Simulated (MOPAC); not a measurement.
**C2H2BrCl (1-bromo-1-chloroethene) at PM6-D3H4X**

Aim: the adiabatic ionisation energy of C2H2BrCl (1-bromo-1-chloroethene) at PM6-D3H4X, from 2 runs. 

Program for the calculation: MOPAC 23.2.5.

16 further runs of the same task are left out: 16 set aside as unsound or not needed.

## Step 1: The molecule

C2H2BrCl has 6 atoms, charge 0, and is taken as a singlet. As SMILES, `C=C(Cl)Br`. All atoms were displaced at random from a relaxed shape. The run starts from this shape.

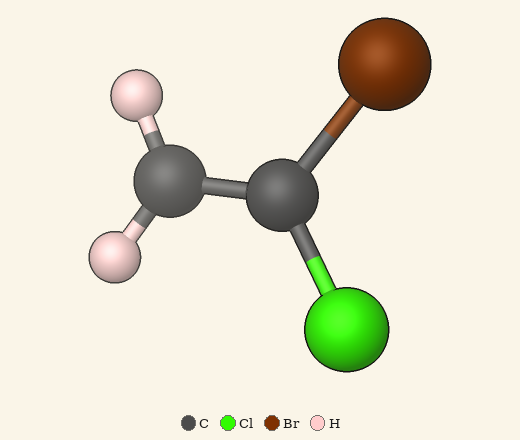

The structure, seen from a chosen angle (carbon dark grey, chlorine green, bromine brown, hydrogen pink).

## Step 2: A structure relaxation at PM6-D3H4X

The input, calc.mop:

```
EF GNORM=0.01 GRADIENTS DISP PRECISE CYCLES=300 PM6-D3H4X THREADS=1 AUX(PRECISION=6)
PM6-D3H4X optimise

C 0.547111 1 0.244337 1 0.567108 1
C -0.335991 1 -0.122215 1 -0.358597 1
Cl -1.461632 1 0.949859 1 -1.095671 1
Br -0.470735 1 -1.927776 1 -0.955338 1
H 1.227694 1 -0.467183 1 0.962643 1
H 0.587190 1 1.271311 1 0.882842 1
```

Run with:

```sh
$ mopac calc.mop
```

calc.out:

```text
MOPAC v23.2.5
PM6-D3H4X CALCULATION RESULTS
[...]
 *  GNORM      - EXIT WHEN GRADIENT NORM DROPS BELOW 0.010
[...]
           Empirical Formula: C2 H2 Cl Br  =     6 atoms
      MOLECULAR POINT GROUP   :   Cs
[...]
 CYCLE:     1 TIME:   0.000 TIME LEFT:  2.00D  GRAD.:    39.942 HEAT:  15.10206
[...]
 CYCLE:    23 TIME:   0.008 TIME LEFT:  2.00D  GRAD.:     0.004 HEAT:  14.20371
[...]
     SCF FIELD WAS ACHIEVED
[...]
                              SUM =         14.20168 KCAL/MOL = FINAL HEAT OF FORMATION
          TOTAL ENERGY            =       -753.95740 EV
          ELECTRONIC ENERGY       =      -1992.13646 EV
          CORE-CORE REPULSION     =       1238.17906 EV
          COSMO AREA              =        116.71 SQUARE ANGSTROMS
          COSMO VOLUME            =        104.37 CUBIC ANGSTROMS
          GRADIENT NORM           =          0.00409          =       0.00167 PER ATOM
          IONIZATION POTENTIAL    =         10.260815 EV
          HOMO LUMO ENERGIES (EV) =        -10.261 -0.677
          NO. OF FILLED LEVELS    =         12
          MOLECULAR WEIGHT        =        141.3948         POINT GROUP:  Cs
[...]
                             CARTESIAN COORDINATES
   1    C        0.538579057     0.258456051     0.553769069
   2    C       -0.341350663    -0.136598625    -0.358790671
   3   Cl       -1.451612186     0.949719580    -1.085504003
   4   Br       -0.475715493    -1.935167559    -0.964004930
   5    H        1.249313338    -0.426721315     1.021785108
   6    H        0.598444799     1.298402512     0.887285106
           Empirical Formula: C2 H2 Cl Br  =     6 atoms
      MOLECULAR POINT GROUP   :   Cs
[...]
              NET ATOMIC CHARGES AND DIPOLE CONTRIBUTIONS
  ATOM NO.   TYPE          CHARGE      No. of ELECS.   s-Pop       p-Pop       d-Pop
    1          C          -0.340983        4.3410     1.12817     3.21281
    2          C           0.065409        3.9346     1.11784     2.81675
    3         Cl          -0.042726        7.0427     1.98915     5.04657     0.00700
    4         Br          -0.057617        7.0576     1.98728     5.06269     0.00765
    5          H           0.189042        0.8110     0.81096
    6          H           0.186875        0.8131     0.81313
 DIPOLE           X         Y         Z       TOTAL
 POINT-CHG.     1.112     0.652     1.194     1.757
 HYBRID        -0.175    -0.358    -0.256     0.474
 SUM            0.937     0.294     0.938     1.358
[...]
 * JOB ENDED NORMALLY *
[...]
```

Run time: 0.1 s. Hardware: 1 thread of Arm Neoverse V1, shared host.

Step by step:

| step | energy from the first frame kept (eV) | largest force (eV/Å) |
| --- | --- | --- |
| 0 | 0.0000 | 1.2903 |
| 1 | -0.0148 | 2.0428 |
| 2 | -0.0271 | 0.6976 |
| 3 | -0.0335 | 0.3269 |
| 4 | -0.0353 | 0.3792 |
| 5 | -0.0370 | 0.1012 |
| 6 | -0.0377 | 0.0873 |
| 7 | -0.0385 | 0.0868 |
| 8 | -0.0388 | 0.0638 |
| 9 | -0.0389 | 0.0181 |
| 10 | -0.0389 | 0.0131 |
| 11 | -0.0389 | 0.0113 |
| 12 | -0.0389 | 0.0064 |
| 13 | -0.0389 | 0.0063 |
| 14 | -0.0389 | 0.0045 |
| 15 | -0.0390 | 0.0031 |
| 16 | -0.0390 | 0.0027 |
| 17 | -0.0390 | 0.0029 |
| 18 | -0.0390 | 0.0021 |
| 19 | -0.0390 | 0.0008 |
| 20 | -0.0390 | 0.0004 |
| 21 | -0.0390 | 0.0004 |
| 22 | -0.0390 | 0.0001 |

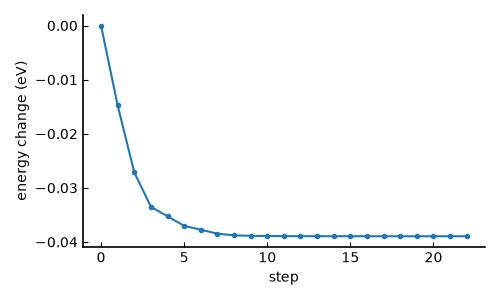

Energy along the run.

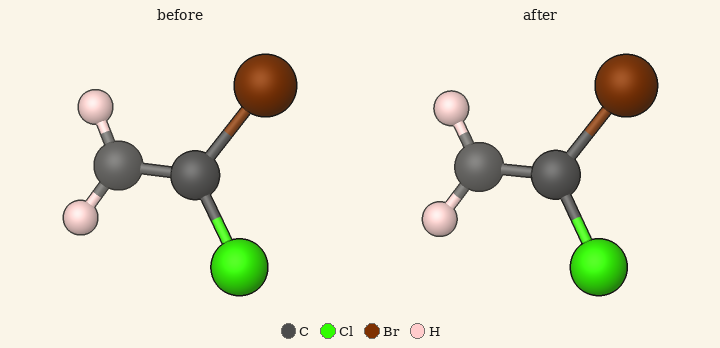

Before and after, at one scale.

After the run. Bond lengths: C1–C2 1.328 Å, C2–Cl3 1.715 Å, C2–Br4 1.902 Å, C1–H5 1.093 Å, C1–H6 1.094 Å. Angles: C1–C2–Cl3 122.1°, C1–C2–Br4 123.1°, Cl3–C2–Br4 114.7°, C2–C1–H5 122.6°, C2–C1–H6 121.9°, H5–C1–H6 115.5°.

## Step 3: The doublet cation: a structure relaxation at PM6-D3H4X

The input, run.mop:

```
PM6-D3H4X CHARGE=1 DISP GNORM=0.05 DOUBLET UHF CYCLES=300 AUX(PRECISION=9) THREADS=1
C2H2BrCl

C      0.538579 +1     0.258456 +1     0.553769 +1
C     -0.341351 +1    -0.136599 +1    -0.358791 +1
Cl    -1.451612 +1     0.949720 +1    -1.085504 +1
Br    -0.475715 +1    -1.935168 +1    -0.964005 +1
H      1.249313 +1    -0.426721 +1     1.021785 +1
H      0.598445 +1     1.298403 +1     0.887285 +1
```

Run with:

```sh
$ mopac run.mop
```

run.out:

```text
MOPAC v23.2.5
PM6-D3H4X CALCULATION RESULTS
[...]
 *  GNORM      - EXIT WHEN GRADIENT NORM DROPS BELOW 0.050
[...]
           Empirical Formula: C2 H2 Cl Br  =     6 atoms
      MOLECULAR POINT GROUP   :   Cs
[...]
 CYCLE:     1 TIME:   0.008 TIME LEFT:  2.00D  GRAD.:   162.739 HEAT:  242.8918
[...]
 CYCLE:    17 TIME:   0.000 TIME LEFT:  2.00D  GRAD.:     0.030 HEAT:  236.7304
[...]
     SCF FIELD WAS ACHIEVED
[...]
                              SUM =        236.73043 KCAL/MOL = FINAL HEAT OF FORMATION
          TOTAL ENERGY            =       -744.30056 EV
          ELECTRONIC ENERGY       =      -1988.95564 EV
          CORE-CORE REPULSION     =       1244.65508 EV
          COSMO AREA              =        116.24 SQUARE ANGSTROMS
          COSMO VOLUME            =        103.82 CUBIC ANGSTROMS
          GRADIENT NORM           =          0.02975          =       0.01215 PER ATOM
          IONIZATION POTENTIAL    =         16.060515 EV
          ALPHA SOMO LUMO (EV)    =        -16.103 -7.037
          BETA  SOMO LUMO (EV)    =        -16.061 -8.980
          NO. OF ALPHA ELECTRONS  =         12
          NO. OF BETA  ELECTRONS  =         11
          MOLECULAR WEIGHT        =        141.3948         POINT GROUP:  Cs
[...]
                             CARTESIAN COORDINATES
   1    C        0.535205297     0.254651928     0.550130428
   2    C       -0.401858031    -0.154435507    -0.419499970
   3   Cl       -1.430042022     0.946673331    -1.067489164
   4   Br       -0.464234467    -1.921517623    -0.949465341
   5    H        1.244995417    -0.458643738     1.004038974
   6    H        0.593135041     1.301559858     0.890862140
           Empirical Formula: C2 H2 Cl Br  =     6 atoms
      MOLECULAR POINT GROUP   :   Cs
[...]
              NET ATOMIC CHARGES AND DIPOLE CONTRIBUTIONS
  ATOM NO.   TYPE          CHARGE      No. of ELECS.   s-Pop       p-Pop       d-Pop
    1          C          -0.045149        4.0451     1.19119     2.85396
    2          C           0.002604        3.9974     1.16917     2.82823
    3         Cl           0.365847        6.6342     1.98862     4.63665     0.00888
    4         Br           0.247564        6.7524     1.98420     4.75925     0.00898
    5          H           0.219331        0.7807     0.78067
    6          H           0.209803        0.7902     0.79020
 DIPOLE           X         Y         Z       TOTAL
 POINT-CHG.     1.588     4.156     2.571     5.138
 HYBRID        -0.208    -0.358    -0.286     0.503
 SUM            1.380     3.798     2.284     4.642
[...]
                    (S**2)  =    0.763375
[...]
 * JOB ENDED NORMALLY *
[...]
```

It took 0.1 s on 1 thread of Arm Neoverse V1, shared host.

Step by step:

| step | energy from the first frame kept (eV) | largest force (eV/Å) |
| --- | --- | --- |
| 0 | 0.0000 | 5.8208 |
| 1 | -0.2007 | 2.3970 |
| 2 | -0.2554 | 0.6681 |
| 3 | -0.2630 | 0.4235 |
| 4 | -0.2650 | 0.1186 |
| 5 | -0.2659 | 0.0953 |
| 6 | -0.2667 | 0.0835 |
| 7 | -0.2669 | 0.0542 |
| 8 | -0.2671 | 0.0163 |
| 9 | -0.2671 | 0.0152 |
| 10 | -0.2671 | 0.0243 |
| 11 | -0.2672 | 0.0053 |
| 12 | -0.2672 | 0.0046 |
| 13 | -0.2672 | 0.0047 |
| 14 | -0.2672 | 0.0020 |
| 15 | -0.2672 | 0.0014 |
| 16 | -0.2672 | 0.0007 |

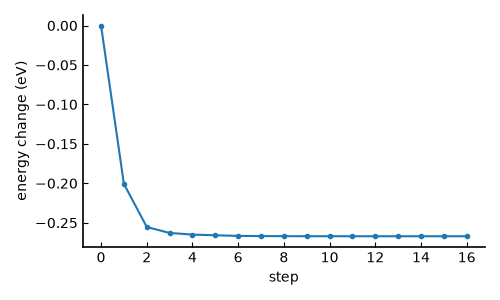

Energy along the run.

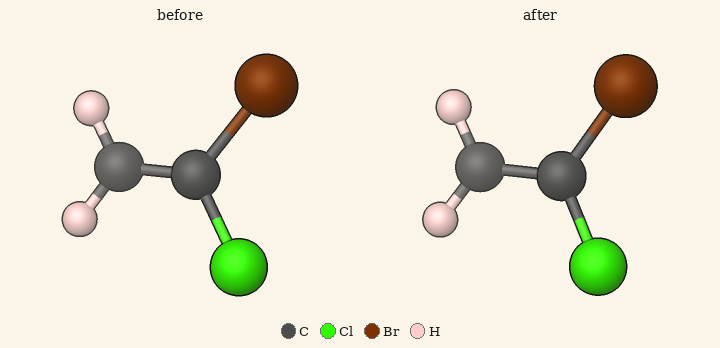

Before and after, at one scale.

After the run. Bond lengths: C1–C2 1.409 Å, C2–Cl3 1.640 Å, C2–Br4 1.846 Å, C1–H5 1.104 Å, C1–H6 1.102 Å. Angles: C1–C2–Cl3 119.6°, C1–C2–Br4 119.9°, Cl3–C2–Br4 120.5°, C2–C1–H5 121.5°, C2–C1–H6 121.6°, H5–C1–H6 116.9°.

## Step 4: Outcome

Level: PM6-D3H4X.

| quantity | value |
| --- | --- |
| run 1, PM6-D3H4X: total energy at the end | -27.70742 Eh |
| run 1, PM6-D3H4X: dipole moment | 1.36 D |
| run 1, PM6-D3H4X: HOMO energy | -10.26 eV |
| run 1, PM6-D3H4X: LUMO energy | -0.68 eV |
| run 1, PM6-D3H4X: HOMO–LUMO gap | 9.58 eV |
| run 1, PM6-D3H4X: dispersion energy | -1.00 kJ/mol |
| run 1, PM6-D3H4X: heat of formation | 14.2 kcal/mol |
| doublet cation: total energy at the end | -27.35254 Eh |
| doublet cation: HOMO energy (over α and β) | -16.06 eV |
| doublet cation: LUMO energy (over α and β) | -8.98 eV |
| doublet cation: dispersion energy | -0.96 kJ/mol |
| doublet cation: heat of formation | 236.7 kcal/mol |
| doublet cation: ⟨S²⟩ | 0.763 |
| adiabatic ionisation energy (to the doublet cation, no zero-point term) | 9.650 eV |

The adiabatic ionisation energy (to the doublet cation, no zero-point term) is 9.65 eV (931 kJ/mol). The optimisation (run 1, PM6-D3H4X) took 22 steps and changed the energy by -0.039 eV. The optimisation (doublet cation) took 16 steps and changed the energy by -0.267 eV.
